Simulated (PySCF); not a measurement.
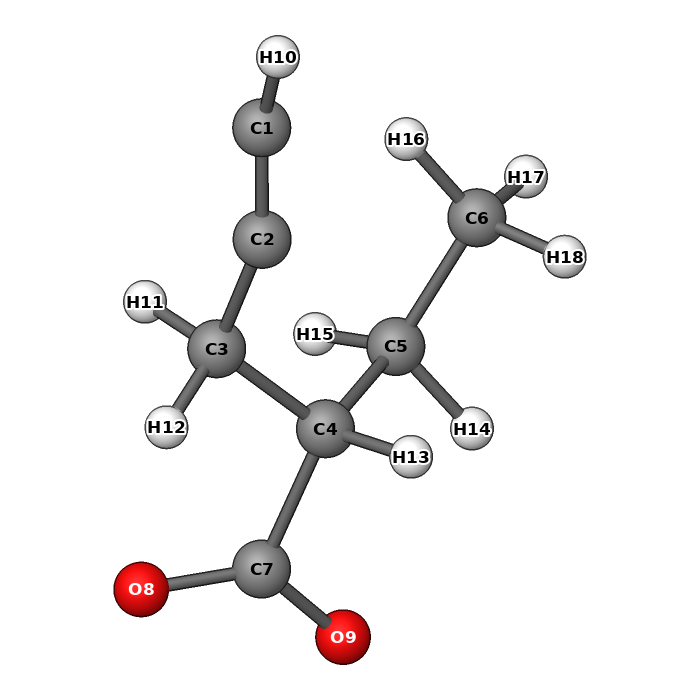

The questions are on isotropic NMR shieldings of the O atoms. Charge −1, singlet. Geometry: a frame of a GFN2-xTB molecular-dynamics simulation, not a minimum. Properties computed with GIAO PBE0/pcSseg-1 NMR shielding, non-relativistic, gas phase (PySCF 2.14.0).

List the isotropic NMR shieldings of the O atoms.

```
atom  σ (ppm)
  O8     16.3
  O9     33.9
```

Run time: the PBE0/pcSseg-1 NMR shielding run behind this (18 atoms in its input) took 82 s of wall time on one thread (processor not recorded).
